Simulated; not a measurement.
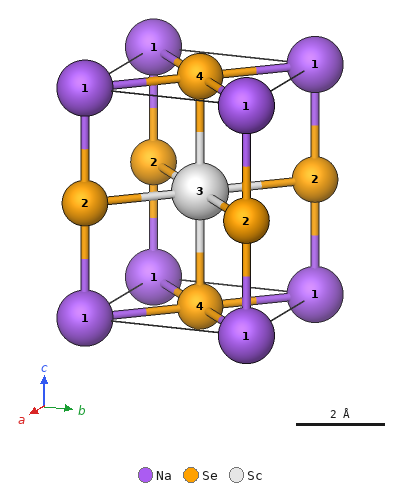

The structure as given in the input (ball-and-stick view of the cell of the calculation, seen slightly off an axis; atoms are numbered from 1 in the order of the input). Near neighbours in the crystal (not all of them lie inside the picture): Na has 6 Se at 2.71 to 2.83 Å; Se has 2 Na at 2.71 Å and 4 Sc at 2.83 Å; Sc has 6 Se at 2.71 to 2.83 Å; Se has 4 Na at 2.83 Å and 2 Sc at 2.71 Å.

NaScSe$_{2}$: single-point calculation (part 1 of 2)

The run: single-point calculation of NaScSe$_{2}$ (P4/mmm, 4 atoms in the cell). Method and program: DFT, r2SCAN, plane waves, PAW, no spin polarisation.

The structure was built on a prototype by a generator; it need not be a known phase. The geometry comes from this level: r2SCAN. It belongs to a series of runs on one base structure; here: drawn settings. Figures and captions count atoms from 1; the log counts them from 0 in places.

### The input
```yaml
crystal:
  lattice:
    - [4.0046071677, 0.0, 0.0]
    - [0.0, 4.0046071677, 0.0]
    - [0.0, 0.0, 5.4275684805]
  atoms:
    - { symbol: Na, position: [0.0, 0.0, 0.0] }
    - { symbol: Se, position: [0.0, 0.0, 0.5] }
    - { symbol: Sc, position: [0.5, 0.5, 0.5] }
    - { symbol: Se, position: [0.5, 0.5, 0.0] }
kpoints:
  mp_grid: { grid: [4, 4, 2] }
hamiltonian:
  xc: r2scan
scf:
  occupations: { method: fermi_dirac, width: 0.02 }
output:
  optics:
    e_range: [0.5, 10]
    de: 0.05
    sigma: 0.25
    scissors: 0
    scheme: fermi_dirac
    drude_damping: 0.02
    bands: auto
  write_density: true
  write_potential: true
  elf: true
  volumetric_format: npy
```

Hardware: 4 threads of Arm Neoverse V1, 24 GiB of memory available, shared host.

Run as:
```bash
dft run input.yaml --threads 4 --pin off --max-ram 3686MiB --backend cpu --events-out ev --progress --plain --runs-dir out
```

### Log
```
Engine: dft, aarch64-unknown-linux-gnu
Pseudopotentials: kind: paw
Pseudopotential: Na, paw, valence charge 9, recommended cutoff 500 eV (meta_gga), Na.paw
Pseudopotential: Se, paw, valence charge 16, recommended cutoff 500 eV (meta_gga), Se.paw
Pseudopotential: Sc, paw, valence charge 11, recommended cutoff 500 eV (meta_gga), Sc.paw
Functional definition: r2SCAN
  parameter k0 = 0.174
  parameter k1 = 0.065
  parameter a1 = 4.9479
  exchange = r2scan_x(k0 = k0, k1 = k1, a1 = a1)
  correlation = r2scan_c
Crystal: 4 atoms, lattice volume = 87.041 Å³
Basis set: ecut = 500 eV, 2203 PW (Γ), exchange–correlation on 120×120×160 points (64 copies of the dense FFT grid, shifted against one another)
Bands: 32, of which v1, the nominal top of the filled ones, is band 26 counted from 1 (25 counted from 0)
Symmetry: 16 space group operations
Space group: P4/mmm (ITA 123), of the structure as read, at distance tolerance 4.4e-5 Å
k-points: 12 of 32
Non-local potential: Na, projectors of the file, l = 0: 3, l = 1: 2, l = 2: 1
Non-local potential: Se, projectors of the file, l = 0: 2, l = 1: 2, l = 2: 3, l = 3: 1
Non-local potential: Sc, projectors of the file, l = 0: 3, l = 1: 2, l = 2: 3, l = 3: 1
PAW form: soft (Blöchl's): semilocal exchange-correlation on the pseudo side does not see the compensation charge
PAW frozen core: Na, regenerated for the run's functional (the file was generated under x = pbe(κ = 0.804, μ = 0.2195149727645171), c = pbe(β = 0.06672455060314922))
PAW frozen core: Se, regenerated for the run's functional (the file was generated under x = pbe(κ = 0.804, μ = 0.2195149727645171), c = pbe(β = 0.06672455060314922))
PAW frozen core: Sc, regenerated for the run's functional (the file was generated under x = pbe(κ = 0.804, μ = 0.2195149727645171), c = pbe(β = 0.06672455060314922))
PAW one-centre angular grid: Na, 302 points (default); XC on 339 of its mesh's 2595 points in the sphere
PAW one-centre angular grid: Se, 590 points (default); XC on 160 Gauss nodes
PAW one-centre angular grid: Sc, 590 points (default); XC on 160 Gauss nodes
Initial density: superposition of atomic densities (neutral atoms: chi_scale 0, normalization atom), corrected by the library's trained network
Initial wavefunctions: pseudopotential atomic-orbital guess
Functional: x = r2scan, c = r2scan; τ floored in thin density (d = 2e-4 eV/Å³)
SCF iter   1: F=—  HF=-14591.893111 eV  |F-HF|=—  |Δ(HF+E_count)|=         —  Δρ=1.65e-2  dr2=4.98e-1  dr2_τ=2.52e-2  ethr=1.77e-3  ⟨swp⟩=5.4  Hψ=1333  notcnv=0
preconditioner: auto → Resta (q_TF=auto, 2.504 Å⁻¹)  ε∞=4.7  [insulator: Δε(μ)=0.679 eV  Ē_g=8.319 eV  σ=0.020 eV  W_gap=1.00  n_scr=28 (ndim 8)  ℏωp=15.9 eV  f_vac=0.000  D(μ)=0.00/eV (n_scr^D=0)  ε∞_Penn≈4.7]
SCF iter   2: F=—  HF=-14591.821561 eV  |F-HF|=—  |Δ(HF+E_count)|=   7.15e-2  Δρ=3.91e-3  dr2=2.56e-2  dr2_τ=5.01e-3  ethr=9.58e-4  ⟨swp⟩=2.8  Hψ=686  notcnv=0  defer=14
SCF iter   3: F=—  HF=-14591.820553 eV  |F-HF|=—  |Δ(HF+E_count)|=   1.01e-3  Δρ=2.07e-3  dr2=2.71e-3  dr2_τ=3.05e-4  ethr=4.92e-5  ⟨swp⟩=2.8  Hψ=681  notcnv=0  defer=14
SCF iter   4: F=—  HF=-14591.821256 eV  |F-HF|=—  |Δ(HF+E_count)|=   7.02e-4  Δρ=7.22e-4  dr2=8.55e-4  dr2_τ=2.40e-5  ethr=5.21e-6  ⟨swp⟩=2.0  Hψ=728  notcnv=0  defer=14
SCF iter   5: F=—  HF=-14591.821239 eV  |F-HF|=—  |Δ(HF+E_count)|=   1.69e-5  Δρ=2.20e-4  dr2=4.37e-5  dr2_τ=1.67e-6  ethr=1.64e-6  ⟨swp⟩=3.0  Hψ=692  notcnv=0  defer=14
SCF iter   6: F=—  HF=-14591.821264 eV  |F-HF|=—  |Δ(HF+E_count)|=   2.55e-5  Δρ=1.30e-4  dr2=4.14e-5  dr2_τ=1.02e-6  ethr=8.41e-8  ⟨swp⟩=2.0  Hψ=599  notcnv=0  defer=14
SCF iter   7: F=—  HF=-14591.821259 eV  |F-HF|=—  |Δ(HF+E_count)|=   5.51e-6  Δρ=2.29e-5  dr2=4.76e-7  dr2_τ=1.56e-8  ethr=7.96e-8  ⟨swp⟩=2.2  Hψ=489  notcnv=0  defer=14
SCF iter   8: F=—  HF=-14591.821251 eV  |F-HF|=—  |Δ(HF+E_count)|=   7.88e-6  Δρ=5.81e-6  dr2=3.32e-8  dr2_τ=2.25e-9  ethr=9.16e-10  ⟨swp⟩=2.0  Hψ=674  notcnv=0  defer=14
SCF iter   9: F=—  HF=-14591.821251 eV  |F-HF|=—  |Δ(HF+E_count)|=   2.40e-8  Δρ=4.14e-6  dr2=3.49e-8  dr2_τ=6.43e-10  ethr=6.38e-11  ⟨swp⟩=2.0  Hψ=671  notcnv=0  defer=14
SCF iter  10: F=—  HF=-14591.821251 eV  |F-HF|=—  |Δ(HF+E_count)|=   2.86e-9  Δρ=7.96e-7  dr2=7.98e-10  dr2_τ=4.08e-11  ethr=6.38e-11  ⟨swp⟩=2.0  Hψ=409  notcnv=0  defer=14
SCF iter  11: F=—  HF=-14591.821251 eV  |F-HF|=—  |Δ(HF+E_count)|=  1.00e-10  Δρ=1.71e-7  dr2=2.93e-11  dr2_τ=1.16e-12  ethr=1.53e-12  ⟨swp⟩=2.0  Hψ=449  notcnv=0  defer=14
SCF iter  12: F=-14591.821251 eV  HF=-14591.821251 eV  |F-HF|=1.09e-11  |Δ(HF+E_count)|=  9.09e-12  Δρ=7.45e-8  dr2=3.99e-12  dr2_τ=1.23e-13  ethr=1.00e-12  ⟨swp⟩=7.3  Hψ=1041  notcnv=0
SCF 1 converged in 12 iterations: F = -14591.821251 eV  dr2 = 3.99e-12
  greatest PAW one-centre occupation: 1.000 electrons in one spin orbital (limit 2), on the Na atom at site 0 (counted from 0), in its partial waves of l = 0
```

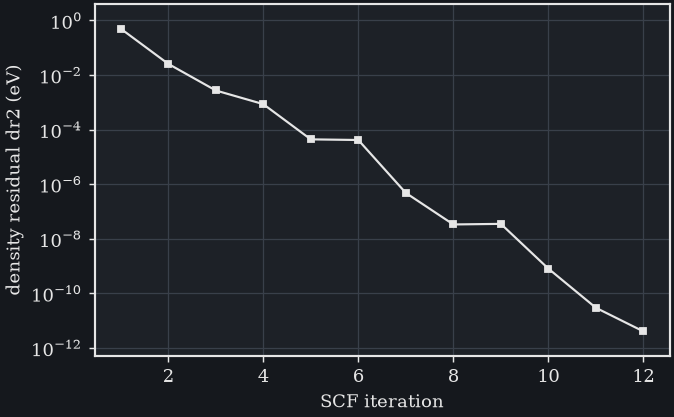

Convergence of the self-consistent field: density residual dr2 against the SCF iteration. The residual falls almost steadily, with no more than small rises.

```
NSCF: frozen V_eff on 12 k-points
Optics k sum: 0 of 12 k-points
Optics k sum: 1 of 12 k-points
Optics k sum: 2 of 12 k-points
Optics k sum: 3 of 12 k-points
Optics k sum: 4 of 12 k-points
Optics k sum: 5 of 12 k-points
Optics k sum: 6 of 12 k-points
Optics k sum: 7 of 12 k-points
Optics k sum: 8 of 12 k-points
Optics k sum: 9 of 12 k-points
Optics k sum: 10 of 12 k-points
Optics k sum: 11 of 12 k-points
Optics k sum: 12 of 12 k-points
Optics k sum: 0 of 12 k-points
Optics k sum: 1 of 12 k-points
Optics k sum: 2 of 12 k-points
Optics k sum: 3 of 12 k-points
Optics k sum: 4 of 12 k-points
Optics k sum: 5 of 12 k-points
Optics k sum: 6 of 12 k-points
Optics k sum: 7 of 12 k-points
Optics k sum: 8 of 12 k-points
Optics k sum: 9 of 12 k-points
Optics k sum: 10 of 12 k-points
Optics k sum: 11 of 12 k-points
Optics k sum: 12 of 12 k-points
Optics k sum: 0 of 12 k-points
Optics k sum: 1 of 12 k-points
Optics k sum: 2 of 12 k-points
Optics k sum: 3 of 12 k-points
Optics k sum: 4 of 12 k-points
Optics k sum: 5 of 12 k-points
Optics k sum: 6 of 12 k-points
Optics k sum: 7 of 12 k-points
Optics k sum: 8 of 12 k-points
Optics k sum: 9 of 12 k-points
Optics k sum: 10 of 12 k-points
Optics k sum: 11 of 12 k-points
Optics k sum: 12 of 12 k-points
Optics k sum: 0 of 12 k-points
Optics k sum: 1 of 12 k-points
Optics k sum: 2 of 12 k-points
Optics k sum: 3 of 12 k-points
Optics k sum: 4 of 12 k-points
Optics k sum: 5 of 12 k-points
Optics k sum: 6 of 12 k-points
Optics k sum: 7 of 12 k-points
Optics k sum: 8 of 12 k-points
Optics k sum: 9 of 12 k-points
Optics k sum: 10 of 12 k-points
Optics k sum: 11 of 12 k-points
Optics k sum: 12 of 12 k-points
output.optics: what the bands over the 124 summed would add to eps1, eps2 and the energy-loss function is held between a lower and an upper bound (4 Lanczos steps). eps1, eps2 and their loss function (loss_summed_bands) are given on every row as the summed bands alone make them. Along an axis, on a row where the two bounds hold the loss function to about 1 % of the greater of itself and 0.5 % of |1/eps|, its cell (loss_completed) is given, with the completed eps1 and eps2 that it is formed of (a cell that is left empty reads nan in the table and null in the record). The two bounds hold it so along every axis on all 191 rows up to 10.000 eV. The run works to bound the rows up to 37.311 eV and no higher ones: a peak of the loss function over that energy may be left empty with no warning. To have the run work for it, set output.optics.bands.spectra_wanted_up_to to a higher energy. perfect_screening_sum, loss_f_sum_n_eff and, beside carriers, perfect_screening_limit are those of loss_summed_bands: over the bounded function the two sums would run over rows that are not all bounded, and lack what the bands left out lay past the top of the energy grid. Bounded is said of the bands left out alone, which are those that the basis at basis.ecutwfc holds: it says nothing of that cutoff, of the k-point mesh, of what the sum inside its cells errs by (eps2_relative_error), of the factors of all_electron_strengths, nor of how far the SCF is converged. The bands left out are taken at the k-points, and what their mean over the points' cells stands off that by is in neither bound: the run's estimate of it, which the test of a row counts in, is 0.00 % of |eps| at the most among the values given; where the mean stood off by over 0.5 % the points' spread read 0.1 to 3 times that
SCF converged after 12 iterations
Free energy (F): -14591.821251 eV
Harris-Foulkes:  -14591.821251 eV  (|F-HF|=1.09e-11)
Internal energy: -14591.819644 eV  (E = F + TS)
E sigma→0 (E₀):  -14591.820447 eV
Entropy (-TS):   -0.001607 eV (-0.402 meV/atom)
Fermi energy:    7.870606 eV
--- Per-component energies (eV) ---
  E_band       = -1150.257027
  E_kinetic    = 622.381909
  E_local      = -6738.491438  (includes V_loc(G=0)·N_el)
  E_nonlocal   = -997.636341
  E_hartree    = 3053.966205
  E_xc         = -337.252210
  E_vxc        = -412.626077  (∫ρ·V_xc dr)
  E_paw        = -5079.259662  (= ΣΔE_a)
  E_vpaw       = 243.883089  (= ΣTr[D̂ρ^β])
  E_aug_tail   = -0.000404  (compensation charges beyond the density's cutoff)
  E_vtau       = 24.299789  (kinetic-family band-sum trace: ∫τ·v_τ [+ j·A + Jᵃ·Aᵃ] dr)
  E_ewald      = -5111.733403
  E_core_change = -3.794300  (= ΣΔE_core)
  E_smearing   = -0.001607  (= −TS)
  E_closure    = 0.000000  (closes the sum)
  Σ components = -14591.821251   (vs F -14591.821251, Δ=0.00e0)
--- Band table (eV; the first three rows and the last of 12) ---
  k-point 0: bands = ["-44.9394", "-44.9264", "-40.1032", "-40.0953", "-40.0290", "-40.0290", "-40.0143", "-38.9578", "-38.9374", "-38.9374", "-38.9092", "-38.9051", "-22.5482", "-22.5482", "-22.4292", "-15.3976", "-15.3485", "-15.3485", "-5.7209", "-4.1898", "4.1692", "5.7147", "5.7147", "7.5224", "7.8289", "7.8289", "7.8979", "8.9795", "9.3359", "9.3359", "9.7288", "11.6528"]
  k-point 1: bands = ["-44.9390", "-44.9265", "-40.1032", "-40.0953", "-40.0290", "-40.0290", "-40.0144", "-38.9584", "-38.9374", "-38.9374", "-38.9092", "-38.9051", "-22.5481", "-22.5481", "-22.4306", "-15.4020", "-15.3484", "-15.3484", "-5.5164", "-4.2837", "4.4830", "5.3319", "5.9253", "5.9253", "6.9532", "6.9532", "7.9519", "8.9868", "10.2336", "10.3858", "10.3858", "14.3705"]
  k-point 2: bands = ["-44.9386", "-44.9263", "-40.1033", "-40.0951", "-40.0291", "-40.0290", "-40.0144", "-38.9578", "-38.9374", "-38.9373", "-38.9093", "-38.9050", "-22.5629", "-22.5457", "-22.4281", "-15.3970", "-15.3571", "-15.3471", "-5.4575", "-4.1475", "4.2343", "4.5094", "5.2342", "6.3855", "6.7958", "7.5701", "8.8857", "9.4138", "9.7225", "10.1097", "10.4709", "13.2000"]
  k-point 11: bands = ["-44.9367", "-44.9260", "-40.1028", "-40.0947", "-40.0291", "-40.0291", "-40.0144", "-38.9582", "-38.9374", "-38.9374", "-38.9093", "-38.9046", "-22.5704", "-22.5704", "-22.4266", "-15.3992", "-15.3595", "-15.3595", "-5.0233", "-3.7804", "4.1605", "4.1605", "4.8103", "5.3309", "5.3309", "5.7212", "9.9445", "9.9445", "10.0482", "10.0628", "10.1395", "15.9312"]
```

Timing: the run behind this (4 atoms in its input) needed 42 s (wall time) on 4 threads of Arm Neoverse V1. The machine was shared with other jobs. The program was a development build.
